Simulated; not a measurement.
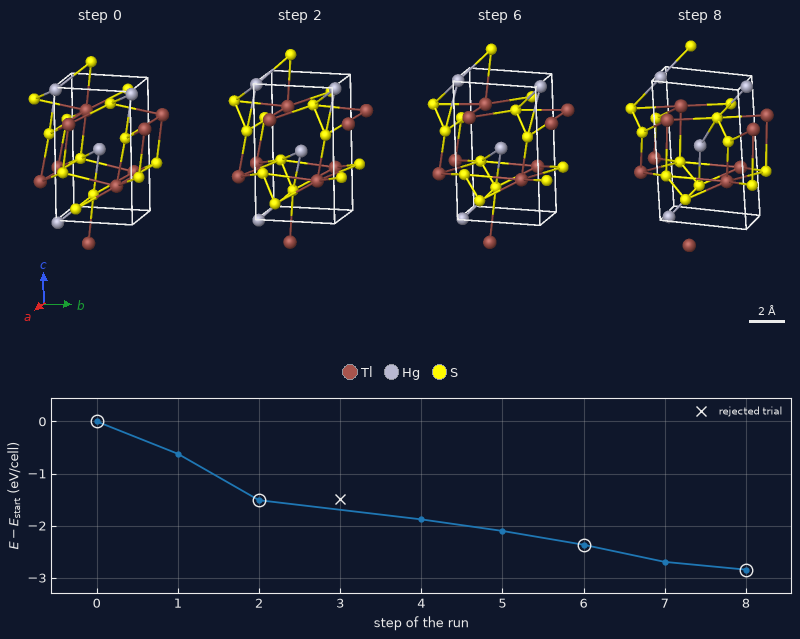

Frames of a relaxation of a crystal of TlHgS2 (a generated structure, set up in P1) (coarse preliminary run), marked on the history of the run. The picture is a ball-and-stick view of the cell of the calculation, seen slightly off an axis.

All numbers below come from an electronic-structure code, DFT PBE, scalar-relativistic, plane waves, PAW.

Input file:
```yaml
crystal:
  lattice:
    - [2.9565565524, -2.9646453956, -2.6783545553]
    - [2.9211920974, 2.9860912798, -2.7399114582]
    - [5.8203867423, -0.0921747941, 5.356111458]
  atoms:
    - { symbol: Tl, position: [0.7972000382, 0.7531875262, 0.2613029388] }
    - { symbol: Tl, position: [0.248702906, 0.2439067369, 0.755148649] }
    - { symbol: Hg, position: [-0.0338886626, 0.0135009781, -0.0206721258] }
    - { symbol: Hg, position: [0.4606582725, 0.4576228997, 0.4927642948] }
    - { symbol: S, position: [0.3773988897, 0.3493995567, 0.1375475528] }
    - { symbol: S, position: [0.8713221665, 0.8985790073, 0.6345298393] }
    - { symbol: S, position: [0.1276730434, 0.1278091571, 0.3761607667] }
    - { symbol: S, position: [0.6509333463, 0.6559941379, 0.8632180845] }
basis:
  ecutwfc: 420
kpoints:
  mp_grid: { grid: [4, 4, 4] }
hamiltonian:
  xc: pbe
scf:
  occupations: { method: gaussian, width: 0.2 }
  lower_state_search: "off"
output:
  forces: true
  stress: true
  eigenvalues: true
relax:
  adjacent_minimum: "off"
  f_tol: 0.025
  max_steps: 60
  cell: { stress_tol: 0.25 }
```

Run as
```bash
dft run input.yaml --threads 1 --pin off --max-ram 2048MiB --backend cpu --events-out ev --progress --plain --runs-dir out
```

Q: Describe the path.

A: The run was cut off at its time limit before the relaxation converged, so the last structure is only a point on the way. The energy falls by 2.843 eV per cell of the calculation in 7 accepted moves (8 points after the start). Largest force component: 1.9 eV/Å at the start, 0.17 eV/Å at the end. The pressure goes from 3.46 to 0.22 GPa. The line search rejected the trial step at point 3 of the run. S8 moves most relative to the cell: 1.01 Å along [2 1 −3]. Largest moves by element: S 1.01 Å, Hg 0.67 Å, Tl 0.39 Å. The volume changes by +24.1 %, with a 4.970 → 5.282 Å (+6.3 %), b 4.996 → 5.742 Å (+14.9 %), c 7.910 → 8.315 Å (+5.1 %), α 87.0° → 90.9°, β 85.4° → 84.0°, γ 73.3° → 68.4°. Near-neighbour distances that change, for instance: Hg4–S7 2.876 → 3.609 Å, Tl2–S5 3.241 → 3.908 Å, Hg4–S8 3.427 → 2.841 Å, Tl2–Hg4 2.574 → 3.154 Å. New bonds form: Hg4–S8 (3.43 → 2.84 Å), S5–S7 (2.55 → 2.04 Å), S6–S8 (2.48 → 2.03 Å). The space group stays P1 (No. 1). From step 0 to 2: S8 moves most (0.29 Å), volume +8.7 %, energy −1.510 eV per cell of the calculation. From step 2 to 6: S8 moves most (0.35 Å), volume +8.9 %, energy −0.855 eV per cell of the calculation. From step 6 to 8: Hg4 moves most (0.39 Å), volume +4.8 %, energy −0.478 eV per cell of the calculation.

```
step  E − E(0), meV/atom  largest force component, eV/Å  pressure, GPa  volume, Å³/atom      note
   0                0.00                         1.9422           3.46           23.434          
   1              -77.44                         1.1193           0.15           24.934          
   2             -188.81                         1.0975           1.96           25.466          
   3             -187.12                         3.6682           5.41           26.800  rejected
   4             -234.80                         0.6849           1.34           26.498          
   5             -262.52                         0.2972           1.47           27.186          
   6             -295.63                         0.4403           1.28           27.744          
   7             -336.75                         0.2043           0.55           28.412          
   8             -355.33                         0.1673           0.22           29.086
```

Run time: the PBE cell relaxation behind this (8 atoms in its input) was stopped at its time limit after 6.4 min of wall time on one thread of Arm Neoverse V1, with a peak memory of 0.56 GiB. The host was shared, so the time is rough. The program was a development build.
